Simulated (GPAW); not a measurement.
**Run report: C₂H₅B (charge +1), property calculation**

- system: C₂H₅B, charge +1, multiplicity 2, SMILES B[CH+][CH2]
- method: PBE/real-space grid, UKS, scalar-relativistic datasets (GPAW 26.7.0)

The geometry comes from this level: GFN2-xTB.

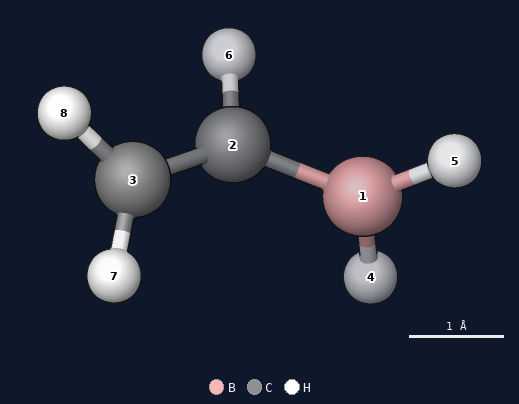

*The input geometry (ball-and-stick view, seen at a tilt; atoms are numbered from 1 in the order of the input).*

Bond lengths as drawn: B–C 1.51 Å, B–H 1.17 to 1.18 Å, C–C 1.34 Å and C–H 1.08 to 1.10 Å.

Summary:

- outcome: converged
- energy relative to the program's reference atoms: −31.3342 eV
- largest force: 1.984 eV/Å
- hardware: 1 thread of AMD EPYC (Zen 5), 32 GiB of memory available, shared host
- wall time: 41 s
- peak memory: 1.1 GiB

The input (run.py):
```python
from ase import Atoms
from gpaw import GPAW

# Atomic positions
mol = Atoms(['B', 'C', 'C', 'H', 'H', 'H', 'H', 'H'],
    positions=[[ -0.894150,   0.775980,  -0.610660],
               [  0.137510,   0.177030,   0.318180],
               [  0.827730,  -0.967230,   0.355970],
               [ -1.996510,   0.402290,  -0.443950],
               [ -0.718060,   1.598940,  -1.419310],
               [  0.365890,   0.945590,   1.074650],
               [  0.469990,  -1.887060,  -0.094730],
               [  1.807600,  -1.045530,   0.819850]])
mol.center(vacuum=4.5)
mol.set_initial_magnetic_moments([0.333333, 0.333333, 0.333333, 0.0, 0.0, 0.0, 0.0, 0.0])

# GPAW settings
calculator = GPAW(mode='fd',
                  h=0.18,
                  xc='PBE',
                  charge=1,
                  occupations={'name': 'fermi-dirac', 'width': 0.01, 'fixmagmom': True},
                  maxiter=100,
                  symmetry='off',
                  txt='c2h5b.txt')
mol.calc = calculator

energy = mol.get_potential_energy()
print(f'Energy                  {energy:.5f} eV')
forces = mol.get_forces()
print('Forces (eV/Ang)')
for symbol, f in zip(mol.symbols, forces):
    print(f'{symbol:2} {f[0]:9.4f} {f[1]:9.4f} {f[2]:9.4f}')
print('Moments:', mol.get_magnetic_moments().round(3))
```

Command:
```bash
python run.py > run.log
```

What the program printed:
```
Energy                  -31.33418 eV
Forces (eV/Ang)
B     0.8343   -0.3462    0.0870
C    -0.9601    1.7211   -0.2276
C     0.8622   -1.5438   -0.0297
H    -0.9909   -0.3180    0.2707
H     0.1605    0.5523   -0.5407
H    -0.0035    0.1289    0.4665
H    -0.2600   -0.3362   -0.1038
H     0.3617    0.1243    0.1072
Moments: [0.023 0.102 0.152 0.052 0.016 0.018 0.006 0.006]
```
